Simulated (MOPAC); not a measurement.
# the pair B2H2O···Zn: PM7

Aim: the vertical ionisation energy of the pair B2H2O···Zn at PM7, from 2 runs. 

Program for the calculation: MOPAC 23.2.5.

10 further runs of the same task are left out: 10 set aside as unsound or not needed.

### Step 1. The system as given

ZnB2H2O has 6 atoms, charge 0, and is taken as a singlet. The shape was relaxed beforehand at PM7.

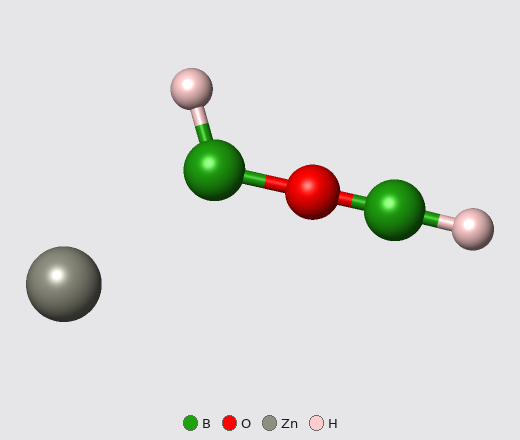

The structure, seen from a chosen angle (boron green, oxygen red, zinc grey, hydrogen pink).

### Step 2. Vibrational wavenumbers at PM7

Input file input.mop:

```
PM7 FORCE THERMO CHARGE=0 AUX(PRECISION=9) THREADS=1
frequencies of B2H2OZn

B      0.114593 1     2.041411 1    -0.528525 1
O      0.182632 1     0.934987 1    -0.092824 1
B      0.266411 1    -0.391425 1     0.432005 1
Zn    -0.996792 1    -2.634102 1    -0.325965 1
H      0.033186 1     3.093614 1    -0.962479 1
H      1.002419 1    -0.590629 1     1.358127 1
```

Command:

```bash
$ mopac input.mop
```

input.out:

```text
MOPAC v23.2.5
PM7 CALCULATION RESULTS
[...]
           Empirical Formula: H2 O B2 Zn  =     6 atoms
      MOLECULAR POINT GROUP   :   Cs
[...]
 DIPOLE           X         Y         Z       TOTAL
 POINT-CHG.    -2.661    -2.097    -0.039     3.388
 HYBRID         0.873    -1.255    -0.023     1.529
 SUM           -1.788    -3.351    -0.062     3.799
          GRADIENT NORM =   0.00840
[...]
          ZERO POINT ENERGY      16.183 KCAL/MOL
[...]
 FREQUENCY            88.93         O 2 -- B 3         +33.3% (532.0%)      7.5%
[...]
 FREQUENCY           210.25         B 1 -- O 2         +32.2% (151.9%)      0.1%
[...]
 FREQUENCY           922.18         O 2 -- B 3         +36.5% ( 94.6%)     95.4%
[...]
 FREQUENCY          1600.50         B 1 -- O 2         +65.2% (102.9%)    100.0%
[...]
 FREQUENCY          2525.36         B 3 -- H 6         +98.1% ( 99.9%)     99.8%
[...]
 FREQUENCY          2793.95         B 1 -- H 5         +95.6% ( 99.7%)    100.0%
[...]
   TEMP. (K)   PARTITION FUNCTION   H.O.F.    ENTHALPY  HEAT CAPACITY ENTROPY
                                   KCAL/MOL   CAL/MOLE    CAL/K/MOL  CAL/K/MOL
 298.00  VIB.     0.9930D+01                  1744.5623    11.4205    10.4161
         ROT.     0.1166D+06                   888.2803     2.9808    26.1651
         INT.     0.1158D+07                  2632.8426    14.4013    36.5812
         TRA.     0.1040D+28                  1480.4672     4.9680    39.8616
         TOT.                        7.707    4113.3098    19.3693    76.4428
 200.00  VIB.     0.3774D+01                   773.8724     8.2059     6.5089
         ROT.     0.6413D+05                   596.1613     2.9808    24.9764
[...]
           FORCE CONSTANT IN CARTESIAN COORDINATES (Millidynes/A)
    ATOM   CHEMICAL       X               Y               Z
   NUMBER   SYMBOL  FORCE CONSTANT  FORCE CONSTANT  FORCE CONSTANT
      1       B       14.454435        0.583550        0.657625
      2       O       12.344810        0.512593        0.624179
      3       B        4.921371        3.277625        0.766355
      4      Zn        0.375302        0.488283        0.026301
      5       H        4.158061        0.183516        0.189016
      6       H        1.106967        2.702235        0.099475
[...]
 * JOB ENDED NORMALLY *
[...]
```

Run time: 0.1 s. Hardware: 1 thread of Arm Neoverse V2, shared host.

### Step 3. The doublet cation: the energy at PM7

Input file b2h2ozn.mop:

```
PM7 DOUBLET 1SCF DISP CHARGE=1 AUX(PRECISION=9) THREADS=1
energy of B2H2OZn

B      0.114593 1     2.041411 1    -0.528525 1
O      0.182632 1     0.934987 1    -0.092824 1
B      0.266411 1    -0.391425 1     0.432005 1
Zn    -0.996792 1    -2.634102 1    -0.325965 1
H      0.033186 1     3.093614 1    -0.962479 1
H      1.002419 1    -0.590629 1     1.358127 1
```

Command:

```bash
$ mopac b2h2ozn.mop
```

b2h2ozn.out:

```text
MOPAC v23.2.5
PM7 CALCULATION RESULTS
[...]
           Empirical Formula: H2 O B2 Zn  =     6 atoms
      MOLECULAR POINT GROUP   :   Cs
[...]
     SCF FIELD WAS ACHIEVED
[...]
                              SUM =        167.16800 KCAL/MOL = FINAL HEAT OF FORMATION
          TOTAL ENERGY            =       -454.69487 EV
          ELECTRONIC ENERGY       =      -1003.81819 EV
          CORE-CORE REPULSION     =        549.12332 EV
          COSMO AREA              =        108.14 SQUARE ANGSTROMS
          COSMO VOLUME            =         85.33 CUBIC ANGSTROMS
          IONIZATION POTENTIAL    =         11.613796 EV
          ALPHA SOMO LUMO (EV)    =        -11.614 -4.847
          BETA  SOMO LUMO (EV)    =        -15.006 -6.199
          NO. OF ALPHA ELECTRONS  =          8
          NO. OF BETA  ELECTRONS  =          7
          MOLECULAR WEIGHT        =        105.0152         POINT GROUP:  Cs
[...]
                             CARTESIAN COORDINATES
   1    B        0.114593000     2.041411000    -0.528525000
   2    O        0.182632000     0.934987000    -0.092824000
   3    B        0.266411000    -0.391425000     0.432005000
   4   Zn       -0.996792000    -2.634102000    -0.325965000
   5    H        0.033186000     3.093614000    -0.962479000
   6    H        1.002419000    -0.590629000     1.358127000
           Empirical Formula: H2 O B2 Zn  =     6 atoms
      MOLECULAR POINT GROUP   :   Cs
[...]
              NET ATOMIC CHARGES AND DIPOLE CONTRIBUTIONS
  ATOM NO.   TYPE          CHARGE      No. of ELECS.   s-Pop       p-Pop
    1          B           0.730391        2.2696     0.89450     1.37511
    2          O          -0.398550        6.3985     1.60758     4.79097
    3          B           0.063361        2.9366     0.54998     2.38665
    4         Zn           0.396834        1.6032     1.59434     0.00883
    5          H           0.112045        0.8880     0.88796
    6          H           0.095919        0.9041     0.90408
 DIPOLE           X         Y         Z       TOTAL
 POINT-CHG.     1.324     7.886    -0.986     8.057
 HYBRID        -1.123    -1.749    -0.753     2.210
 SUM            0.201     6.137    -1.739     6.382
[...]
                    (S**2)  =    0.752746
[...]
 * JOB ENDED NORMALLY *
[...]
```

It took 0.02 s on 1 thread of Arm Neoverse V2, shared host.

### Step 4. Outcome

Level: PM7.

| quantity | value |
| --- | --- |
| run 2, PM7: heat of formation | 7.7 kcal/mol |
| run 2, PM7: lowest harmonic wavenumber | 89 cm⁻¹ |
| run 2, PM7: highest harmonic wavenumber | 2794 cm⁻¹ |
| run 2, PM7: zero-point energy | 67.7 kJ/mol |
| doublet cation: total energy | -16.70973 Eh |
| doublet cation: HOMO energy (over α and β) | -11.61 eV |
| doublet cation: LUMO energy (over α and β) | -6.20 eV |
| doublet cation: dispersion energy | -0.42 kJ/mol |
| doublet cation: heat of formation | 167.2 kcal/mol |
| doublet cation: ⟨S²⟩ | 0.753 |
| vertical ionisation energy (to the doublet cation) | 6.915 eV |

Removing an electron at fixed nuclei costs 6.91 eV (667 kJ/mol). All 12 modes (run 2, PM7) are real, so the shape is a minimum at this level.
